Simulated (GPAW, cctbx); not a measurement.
# Convergence of structure factors with the cutoff: TlFeCl₃

TlFeCl₃, hexagonal, space group P6₃/mmc (No. 194), a = 7.121 Å and c = 5.786 Å. Three structure factors of the conventional cell, by PBE in GPAW, with cutoffs from 250 eV to 750 eV on a 3 × 3 × 3 mesh. The geometry is the one relaxed with PBE.

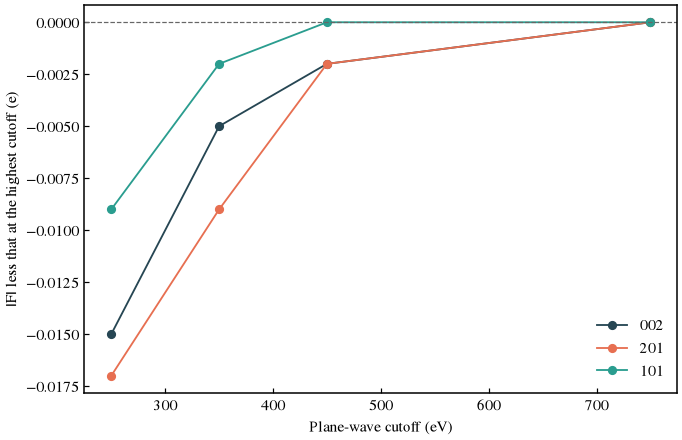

At 250 eV the worst of the three is off by 0.017 e from the last run. From 450 eV on, all three stay within 0.005 e of it. Bonding changes these structure factors by 0.73, 0.51 and 0.37 e, so even the coarsest run gives the change well.

Unless a measurement is named, the values are calculated.

Run times and hardware (TlFeCl3), on shared hosts:

| program | run | level | atoms | k-mesh | cutoff | hardware | runs | wall time |
| --- | --- | --- | --- | --- | --- | --- | --- | --- |
| GPAW | SCF and density | PBE, spin-polarised | 10 | 3×3×3 | 450 eV | 4 MPI ranks of Arm Neoverse V1 | 1 | 57 s |
| cctbx | structure factors | – | – | – | – | 1 thread of Arm Neoverse V1 | 4 | 0.3 to 0.35 s each |
| GPAW | SCF and density | PBE, spin-polarised | 10 | 3×3×3 | 250 eV | 4 MPI ranks of Arm Neoverse V1 | 1 | 38 s |
| GPAW | SCF and density | PBE, spin-polarised | 10 | 3×3×3 | 350 eV | 4 MPI ranks of Arm Neoverse V1 | 1 | 36 s |
| GPAW | SCF and density | PBE, spin-polarised | 10 | 3×3×3 | 750 eV | 4 MPI ranks of Arm Neoverse V1 | 1 | 2.5 min |

Each time is that of one step. Some steps read the files of earlier runs, which need not all be listed here.
